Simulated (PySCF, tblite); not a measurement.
# C2H8OSi: deprotonation, part 4 of 4

tblite 0.8.0 and PySCF 2.14.0. Atoms count from 0. Earlier steps stand in the parts before.

## 27. Harmonic vibrations with GFN2-xTB

The job: settings as JSON, then the geometry in Å.

```
{"job": {"kind": "ir", "xc": "GFN2-xTB", "basis": "xTB"}, "charge": -1, "multiplicity": 1}
C     -1.363763     0.682094     0.118882
Si    -0.071760    -0.424590    -0.816358
C      1.514893     0.209636     0.105615
O     -0.320524    -1.948042    -0.101281
H     -1.239680     1.731572    -0.162192
H     -1.306356     0.635726     1.217530
H     -2.384934     0.402417    -0.157355
H      2.389283    -0.387418    -0.171597
H      1.452089     0.192624     1.204979
H      1.734575     1.240854    -0.184999
H     -0.316680    -1.956559     0.861196
```

The program printed:

```text
mode    cm-1     km/mol
  1     131.4      0.05
  2     141.6      0.02
  3     201.0      1.08
  4     204.6      2.73
  5     271.6     12.73
  6     358.6     97.83
  7     599.5     25.19
  8     630.6     92.69
  9     657.6    165.39
 10     752.9      3.24
 11     768.6     46.71
 12     772.8     68.45
 13     791.8     77.16
 14     890.0     72.24
 15    1379.1     12.37
 16    1383.7      9.49
 17    1539.9      6.71
 18    1542.7     11.37
 19    1558.2      0.23
 20    1565.6     20.21
 21    2812.1      4.18
 22    2827.5    442.00
 23    2921.5    141.76
 24    2930.0    211.87
 25    2942.8    101.36
 26    2951.1    111.13
 27    3466.6    181.48
ZPE 221.271  H(298)-E 242.023  G(298)-E 143.270 kJ/mol  S 331.22 J/(mol K)
```

Which atoms move in the most intense modes:

| cm⁻¹ | km/mol | atoms |
| --- | --- | --- |
| 359 | 97.8 | H10 73 %, O3 20 % |
| 658 | 165.4 | O3 50 %, Si1 34 % |
| 2828 | 442.0 | H5 51 %, H8 41 % |
| 2922 | 141.8 | H7 38 %, H6 21 %, H9 19 %, H4 12 % |
| 2930 | 211.9 | H6 38 %, H7 25 %, H4 19 % |
| 2943 | 101.4 | H9 39 %, H4 22 %, H7 19 %, H6 14 % |
| 2951 | 111.1 | H4 39 %, H9 25 %, H6 19 %, H7 11 % |
| 3467 | 181.5 | H10 94 % |

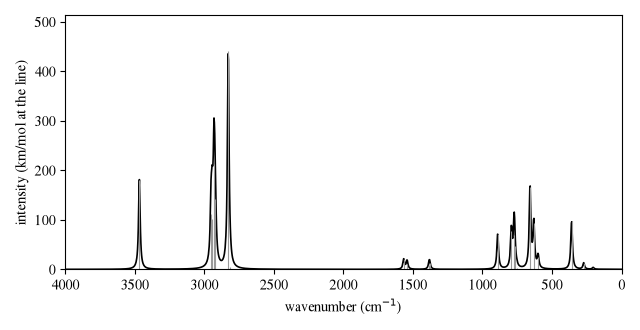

The infrared spectrum from these modes, unscaled. Lines are broadened to a width of 14 cm⁻¹ (Lorentzian).

## 28. Optimising the geometry at PBE0-D3(BJ)/ma-def2-SVP

This step treats C₂H₇OSi−, `C[Si-](C)O`.

Settings changed since step 27:

```diff
@@ -1,2 +1,2 @@
-{"job": {"kind": "ir", "xc": "GFN2-xTB", "basis": "xTB"}, "charge": -1, "multiplicity": 1}
+{"job": {"xc": "PBE0", "basis": "ma-def2-SVP", "d3": "d3bj", "grid": 1, "kind": "geom"}, "charge": -1, "multiplicity": 1}
 C     -1.363763     0.682094     0.118882
```

The program printed:

```text
step   0  E = -444.68687376  max force = 0.023911
step   1  E = -444.68981684  max force = 0.005977
step   2  E = -444.68997446  max force = 0.001373
step   3  E = -444.68998963  max force = 0.000298
step   4  E = -444.68998960  max force = 0.000129
optimisation converged
```

Wall time 28 s (1 thread of Intel Xeon Platinum 8375C at 2.90GHz, shared host).

Step by step:

| step | energy from step 0 (eV) | largest force component (eV/Å) |
| --- | --- | --- |
| 0 | 0.0000 | 1.2296 |
| 1 | -0.0801 | 0.3073 |
| 2 | -0.0844 | 0.0706 |
| 3 | -0.0848 | 0.0153 |
| 4 | -0.0848 | 0.0066 |

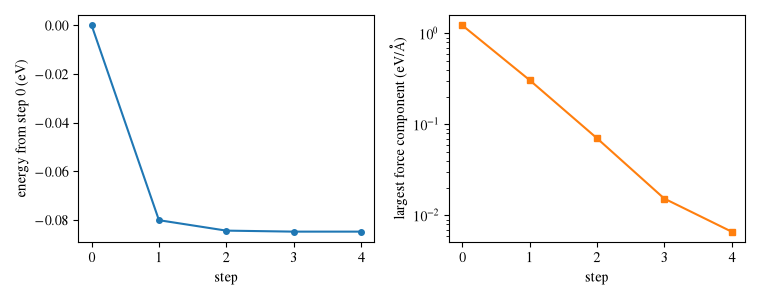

Energy and force, step by step.

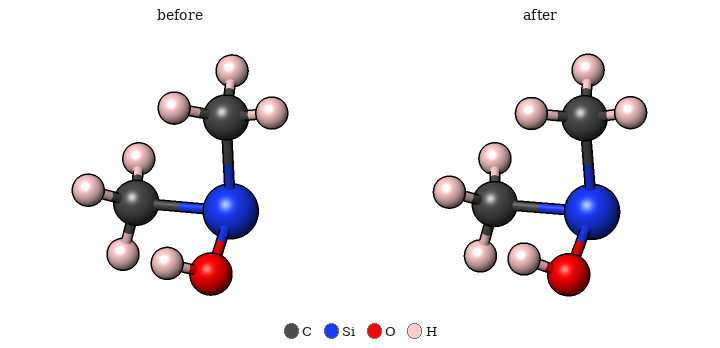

Before and after, at one scale.

Distances of close pairs at the start and the end, largest changes first:

| bond | before (Å) | after (Å) | change (Å) |
| --- | --- | --- | --- |
| Si1–O3 | 1.701 | 1.774 | +0.073 |
| C0–Si1 | 1.941 | 1.959 | +0.018 |
| Si1–C2 | 1.942 | 1.959 | +0.018 |
| C0–H4 | 1.094 | 1.106 | +0.013 |
| C2–H9 | 1.094 | 1.106 | +0.013 |
| C0–H5 | 1.101 | 1.112 | +0.011 |
| C2–H8 | 1.101 | 1.112 | +0.011 |
| C0–H6 | 1.094 | 1.104 | +0.010 |

The final coordinates are the input of the step that follows.

| at the end point | value |
| --- | --- |
| point group (found at 0.08 Å tolerance) | Cs |
| rotational constants (GHz, main isotopes) | 5.658, 5.564, 3.608 |

## 29. Harmonic vibrations (C₂H₇OSi−, C[Si-](C)O, multiplicity 1): PBE0-D3(BJ)/ma-def2-SVP

The job: settings as JSON, then the geometry in Å.

```
{"job": {"xc": "PBE0", "basis": "ma-def2-SVP", "d3": "d3bj", "grid": 2, "kind": "hessian"}, "charge": -1, "multiplicity": 1}
C     -1.364659     0.669379     0.114176
Si    -0.069478    -0.405700    -0.888145
C      1.509157     0.217888     0.090296
O     -0.308657    -1.965722    -0.078618
H     -1.242370     1.743182    -0.121827
H     -1.247687     0.551859     1.214010
H     -2.400870     0.390959    -0.146671
H      2.402972    -0.370924    -0.181177
H      1.377022     0.146770     1.192347
H      1.724512     1.275315    -0.152839
H     -0.286884    -1.863567     0.881565
```

The program printed:

```text
coarse grid: 9224 points
cycle   1  E = -444.4549773109  dE = -1.368e-02  |g| = 8.281e-01  |ddm| = 3.224e+00
cycle   2  E = -444.1050432223  dE =  3.499e-01  |g| = 1.496e+00  |ddm| = 8.944e+00
cycle   3  E = -444.6216375324  dE = -5.166e-01  |g| = 1.534e-01  |ddm| = 7.137e+00
cycle   4  E = -444.6261198291  dE = -4.482e-03  |g| = 7.413e-02  |ddm| = 2.239e-01
cycle   5  E = -444.6275191268  dE = -1.399e-03  |g| = 9.455e-03  |ddm| = 1.840e-01
cycle   6  E = -444.6275452968  dE = -2.617e-05  |g| = 2.156e-03  |ddm| = 5.077e-02
cycle   7  E = -444.6275465600  dE = -1.263e-06  |g| = 7.303e-04  |ddm| = 1.468e-02
final grid: 83160 points
cycle   8  E = -444.6899877656  dE = -1.429e-05  |g| = 7.867e-03  |ddm| = 6.381e-02
cycle   9  E = -444.6899683769  dE =  1.939e-05  |g| = 1.224e-02  |ddm| = 2.478e-02
cycle  10  E = -444.6900020120  dE = -3.364e-05  |g| = 1.072e-03  |ddm| = 1.271e-02
cycle  11  E = -444.6900022640  dE = -2.520e-07  |g| = 1.215e-04  |ddm| = 1.397e-03
cycle  12  E = -444.6900022683  dE = -4.346e-09  |g| = 4.030e-05  |ddm| = 8.055e-04
cycle  13  E = -444.6900022689  dE = -5.454e-10  |g| = 5.437e-06  |ddm| = 1.138e-04
cycle  14  E = -444.6900022689  dE = -1.057e-11  |g| = 2.612e-06  |ddm| = 9.003e-05
converged SCF energy = -444.6900022689

mode    cm-1
  1     172.2
  2     185.4
  3     200.4
  4     227.9
  5     285.9
  6     329.8
  7     565.8
  8     583.5
  9     659.4
 10     680.5
 11     713.9
 12     714.4
 13     804.6
 14     881.8
 15    1189.6
 16    1197.7
 17    1413.6
 18    1421.1
 19    1422.1
 20    1434.8
 21    2956.4
 22    2959.2
 23    3068.1
 24    3073.2
 25    3112.3
 26    3112.8
 27    3810.2
ZPE 222.366  H(298)-E 243.048  G(298)-E 145.028 kJ/mol  S 328.76 J/(mol K)
```

It took 3.7 min on 1 thread of Intel Xeon Platinum 8375C at 2.90GHz, shared host; peak memory 1.6 GiB.

Zero-point energy 222.37 kJ/mol (xTB gave 221.27).

## 30. Single point (C₂H₇OSi−, C[Si-](C)O, multiplicity 1): wB97X-D3(BJ)/ma-def2-TZVP

Geometry: PBE0-D3(BJ)/ma-def2-SVP.

Settings changed since step 29:

```diff
@@ -1,2 +1,2 @@
-{"job": {"xc": "PBE0", "basis": "ma-def2-SVP", "d3": "d3bj", "grid": 2, "kind": "hessian"}, "charge": -1, "multiplicity": 1}
+{"job": {"kind": "sp", "xc": "wB97X", "basis": "ma-def2-TZVP", "d3": "d3bj", "grid": 2}, "charge": -1, "multiplicity": 1}
 C     -1.364659     0.669379     0.114176
```

The program printed:

```text
coarse grid: 9224 points
cycle   1  E = -445.2135601755  dE = -2.314e-02  |g| = 7.818e-01  |ddm| = 2.279e+00
cycle   2  E = -445.1965950724  dE =  1.697e-02  |g| = 9.360e-01  |ddm| = 2.442e+00
cycle   3  E = -445.3527571900  dE = -1.562e-01  |g| = 7.744e-02  |ddm| = 9.709e-01
cycle   4  E = -445.3542773005  dE = -1.520e-03  |g| = 3.228e-02  |ddm| = 1.581e-01
cycle   5  E = -445.3546608496  dE = -3.835e-04  |g| = 7.337e-03  |ddm| = 1.415e-01
cycle   6  E = -445.3547070050  dE = -4.616e-05  |g| = 2.467e-03  |ddm| = 5.917e-02
cycle   7  E = -445.3547150521  dE = -8.047e-06  |g| = 8.568e-04  |ddm| = 2.237e-02
final grid: 83160 points
cycle   8  E = -445.3497384506  dE = -3.336e-05  |g| = 3.621e-03  |ddm| = 3.565e-02
cycle   9  E = -445.3497388506  dE = -4.000e-07  |g| = 3.439e-03  |ddm| = 1.023e-02
cycle  10  E = -445.3497408606  dE = -2.010e-06  |g| = 5.133e-04  |ddm| = 2.525e-03
cycle  11  E = -445.3497409348  dE = -7.411e-08  |g| = 1.708e-04  |ddm| = 1.714e-03
cycle  12  E = -445.3497409517  dE = -1.695e-08  |g| = 5.546e-05  |ddm| = 1.180e-03
cycle  13  E = -445.3497409560  dE = -4.278e-09  |g| = 2.067e-05  |ddm| = 6.760e-04
converged SCF energy = -445.3497409560
```

Run time: 16 s. Hardware: 1 thread of Intel Xeon Platinum 8375C at 2.90GHz, shared host; peak memory 0.67 GiB.

## 31. Single point (C2H7OSi radical): wB97X-D3(BJ)/ma-def2-TZVP

Geometry: PBE0-D3(BJ)/ma-def2-SVP, that of another charge or spin state.

Settings changed since step 30:

```diff
@@ -1,2 +1,2 @@
-{"job": {"kind": "sp", "xc": "wB97X", "basis": "ma-def2-TZVP", "d3": "d3bj", "grid": 2}, "charge": -1, "multiplicity": 1}
+{"job": {"kind": "sp", "xc": "wB97X", "basis": "ma-def2-TZVP", "d3": "d3bj", "grid": 2}, "charge": 0, "multiplicity": 2}
 C     -1.364659     0.669379     0.114176
```

The program printed:

```text
final grid: 83160 points
cycle   1  E = -445.2813635581  dE = -3.404e-02  |g| = 1.126e-01  |ddm| = 8.301e-01
cycle   2  E = -445.2866569580  dE = -5.293e-03  |g| = 6.114e-02  |ddm| = 2.111e-01
cycle   3  E = -445.2883015321  dE = -1.645e-03  |g| = 6.795e-03  |ddm| = 6.810e-02
cycle   4  E = -445.2883775991  dE = -7.607e-05  |g| = 3.865e-03  |ddm| = 4.026e-02
cycle   5  E = -445.2883951242  dE = -1.753e-05  |g| = 1.262e-03  |ddm| = 1.650e-02
cycle   6  E = -445.2883973894  dE = -2.265e-06  |g| = 6.125e-04  |ddm| = 5.834e-03
cycle   7  E = -445.2883977026  dE = -3.132e-07  |g| = 2.394e-04  |ddm| = 1.141e-03
cycle   8  E = -445.2883977949  dE = -9.237e-08  |g| = 6.743e-05  |ddm| = 6.591e-04
cycle   9  E = -445.2883978091  dE = -1.412e-08  |g| = 2.364e-05  |ddm| = 2.677e-04
cycle  10  E = -445.2883978111  dE = -2.068e-09  |g| = 7.882e-06  |ddm| = 9.121e-05
converged SCF energy = -445.2883978111
```

Run time: 14 s. Hardware: 1 thread of Intel Xeon Platinum 8375C at 2.90GHz, shared host; peak memory 0.76 GiB.

## 32. Single point (C2H7OSi−, C[Si-](C)O, multiplicity 1): wB97X-D3(BJ)/ma-def2-TZVP in toluene

Geometry: PBE0-D3(BJ)/ma-def2-SVP.

Settings changed since step 31:

```diff
@@ -1,2 +1,2 @@
-{"job": {"kind": "sp", "xc": "wB97X", "basis": "ma-def2-TZVP", "d3": "d3bj", "grid": 2}, "charge": 0, "multiplicity": 2}
+{"job": {"kind": "sp", "xc": "wB97X", "basis": "ma-def2-TZVP", "d3": "d3bj", "grid": 2, "solvent": "toluene"}, "charge": -1, "multiplicity": 1}
 C     -1.364659     0.669379     0.114176
```

The program printed:

```text
final grid: 83160 points
cycle   1  E = -445.3997917464  dE = -9.709e-04  |g| = 1.784e-02  |ddm| = 5.420e-01
cycle   2  E = -445.3999062810  dE = -1.145e-04  |g| = 1.375e-02  |ddm| = 1.334e-01
cycle   3  E = -445.3999469318  dE = -4.065e-05  |g| = 3.903e-03  |ddm| = 3.856e-02
cycle   4  E = -445.3999553177  dE = -8.386e-06  |g| = 1.548e-03  |ddm| = 3.370e-02
cycle   5  E = -445.3999573370  dE = -2.019e-06  |g| = 3.634e-04  |ddm| = 1.894e-02
cycle   6  E = -445.3999574770  dE = -1.400e-07  |g| = 1.364e-04  |ddm| = 3.421e-03
cycle   7  E = -445.3999574995  dE = -2.256e-08  |g| = 5.523e-05  |ddm| = 1.086e-03
cycle   8  E = -445.3999575025  dE = -2.991e-09  |g| = 1.109e-05  |ddm| = 4.112e-04
converged SCF energy = -445.3999575025
```

It took 10 s on 1 thread of Intel Xeon Platinum 8375C at 2.90GHz, shared host; peak memory 0.73 GiB.

## 33. Single point (C₂H₇OSi−, C[Si-](C)O, multiplicity 1): wB97X-D3(BJ)/ma-def2-TZVP in N,N-dimethylformamide

Geometry: PBE0-D3(BJ)/ma-def2-SVP.

Settings changed since step 32:

```diff
@@ -1,2 +1,2 @@
-{"job": {"kind": "sp", "xc": "wB97X", "basis": "ma-def2-TZVP", "d3": "d3bj", "grid": 2, "solvent": "toluene"}, "charge": -1, "multiplicity": 1}
+{"job": {"kind": "sp", "xc": "wB97X", "basis": "ma-def2-TZVP", "d3": "d3bj", "grid": 2, "solvent": "N,N-dimethylformamide"}, "charge": -1, "multiplicity": 1}
 C     -1.364659     0.669379     0.114176
```

The program printed:

```text
final grid: 83160 points
cycle   1  E = -445.4376597448  dE = -3.605e-03  |g| = 3.194e-02  |ddm| = 8.708e-01
cycle   2  E = -445.4381881589  dE = -5.284e-04  |g| = 2.412e-02  |ddm| = 2.358e-01
cycle   3  E = -445.4383376490  dE = -1.495e-04  |g| = 8.563e-03  |ddm| = 6.251e-02
cycle   4  E = -445.4383968303  dE = -5.918e-05  |g| = 3.461e-03  |ddm| = 7.462e-02
cycle   5  E = -445.4384093874  dE = -1.256e-05  |g| = 1.022e-03  |ddm| = 4.006e-02
cycle   6  E = -445.4384106590  dE = -1.272e-06  |g| = 3.992e-04  |ddm| = 1.393e-02
cycle   7  E = -445.4384108978  dE = -2.389e-07  |g| = 1.668e-04  |ddm| = 7.368e-03
cycle   8  E = -445.4384109273  dE = -2.942e-08  |g| = 4.000e-05  |ddm| = 2.423e-03
cycle   9  E = -445.4384109303  dE = -3.060e-09  |g| = 1.028e-05  |ddm| = 5.277e-04
converged SCF energy = -445.4384109303
```

Run time: 12 s. Hardware: 1 thread of Intel Xeon Platinum 8375C at 2.90GHz, shared host; peak memory 0.73 GiB.

## 34. Deprotonation: wB97X-D3(BJ)/ma-def2-TZVP

This step combines the energies above: geometries from PBE0-D3(BJ)/ma-def2-SVP, zero-point and thermal terms from PBE0-D3(BJ)/ma-def2-SVP.

The job: settings as JSON, then the geometry in Å.

```
{"job": {"kind": "ac", "geom": {"xc": "PBE0", "basis": "ma-def2-SVP", "d3": "d3bj", "grid": 1}, "hess": 1, "level": {"xc": "wB97X", "basis": "ma-def2-TZVP", "d3": "d3bj", "solvents": ["toluene", "N,N-dimethylformamide"]}}, "charge": 0, "multiplicity": 1}
C     -1.438394     0.725675     0.130837
Si    -0.062105    -0.364562    -0.526447
C      1.597158     0.230450     0.110518
O     -0.320837    -1.974735    -0.110059
H     -1.305681     1.765883    -0.207836
H     -1.450491     0.734525     1.232906
H     -2.422217     0.377478    -0.218768
H     -0.072640    -0.371409    -2.017223
H      2.411345    -0.421789    -0.240204
H      1.621125     0.245066     1.212324
H      1.806284     1.254033    -0.239857
H     -0.359893    -2.199052     0.822933
```

Output (the driver's rows laid out field by field):

```text
deprotonation site by site, wB97X-D3(BJ)/ma-def2-TZVP // PBE0-D3(BJ)/ma-def2-SVP

row 1
  formula                 C2H7OSi
  charge                  -1
  multiplicity            1
  smiles                  C[SiH](C)[O-]
  kept                    yes
  pieces                  1
  point_group             Cs
  atom                    3
  element                 O
  electronic              1543.98
  enthalpy                1515.15
  free_energy             1486.04
  solution                toluene 1348.57, N,N-dimethylformamide 1247.71
  share_gas               1.0
  share_solution          toluene 1.0, N,N-dimethylformamide 1.0

row 2
  formula                 C2H7OSi
  charge                  -1
  multiplicity            1
  smiles                  [CH2-][Si@@H](C)O
  kept                    yes
  pieces                  1
  point_group             C1
  atom                    0
  element                 C
  electronic              1660.04
  enthalpy                1628.04
  free_energy             1595.54
  solution                toluene 1470.87, N,N-dimethylformamide 1382.56
  vertical_detachment_ev  1.536
  share_gas               6.553e-20
  share_solution          toluene 3.749e-22, N,N-dimethylformamide 2.373e-24

row 3
  formula                 C2H7OSi
  charge                  -1
  multiplicity            1
  smiles                  C[Si-](C)O
  kept                    yes
  pieces                  1
  point_group             Cs
  atom                    1
  element                 Si
  electronic              1653.68
  enthalpy                1629.57
  free_energy             1598.67
  solution                toluene 1476.35, N,N-dimethylformamide 1386.71
  vertical_detachment_ev  1.669
  share_gas               1.854e-20
  share_solution          toluene 4.111e-23, N,N-dimethylformamide 4.449e-25
```

Run time: 23 min. Hardware: 1 thread of Intel Xeon Platinum 8375C at 2.90GHz, shared host; peak memory 0.73 GiB.

Energy needed to remove a proton (kJ/mol, gas phase, 298 K for the thermal columns):

| site | product | electronic | enthalpy | free energy |
| --- | --- | --- | --- | --- |
| O3 | C[SiH](C)[O-] | 1544.0 | 1515.2 | 1486.0 |
| C0 | [CH2-][Si@@H](C)O | 1660.0 | 1628.0 | 1595.5 |
| Si1 | C[Si-](C)O | 1653.7 | 1629.6 | 1598.7 |

Free energies in a continuum (kJ/mol, same sign; the bare proton is left unsolvated, so these are no solution acidities or basicities): N,N-dimethylformamide: O3 1247.7, C0 1382.6, Si1 1386.7; toluene: O3 1348.6, C0 1470.9, Si1 1476.3.

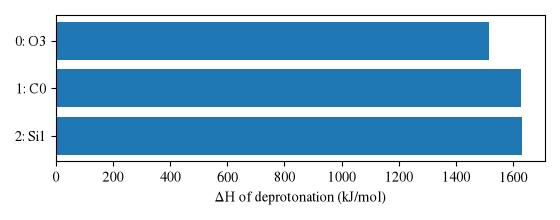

Energy needed to remove a proton, as enthalpies.

## 35. Outcome

The summary covers parts 1 to 4.

| quantity | value |
| --- | --- |
| strongest single infrared mode (GFN2-xTB) | 909 cm⁻¹, 325 km/mol |
| zero-point energy (GFN2-xTB) | 59.6 kcal/mol |
| point group | Cs |
| rotational constants (main isotopes) | 5.84, 5.47, 3.33 GHz |
| ΔH of deprotonation, O3 (wB97X-D3(BJ)/ma-def2-TZVP) | 1515.2 kJ/mol |
| ΔH of deprotonation, C0 (wB97X-D3(BJ)/ma-def2-TZVP) | 1628.0 kJ/mol |
| ΔH of deprotonation, Si1 (wB97X-D3(BJ)/ma-def2-TZVP) | 1629.6 kJ/mol |

All 30 modes are real, so the xTB geometry is a minimum. The strongest single mode, at 909 cm⁻¹, moves mainly Si1 and O3. Unscaled tight-binding wavenumbers are off by several per cent, some by more. Its intensities can rank the bands wrongly. The optimisation took 4 steps and gained 0.106 eV; among the close pairs (by a distance rule), Si1–O3 changed most, from 1.634 to 1.683 Å (PBE0/ma-def2-SVP). At wB97X-D3(BJ)/ma-def2-TZVP the ΔH of deprotonation runs from 1515.2 kJ/mol (O3) to 1629.6 kJ/mol (Si1).
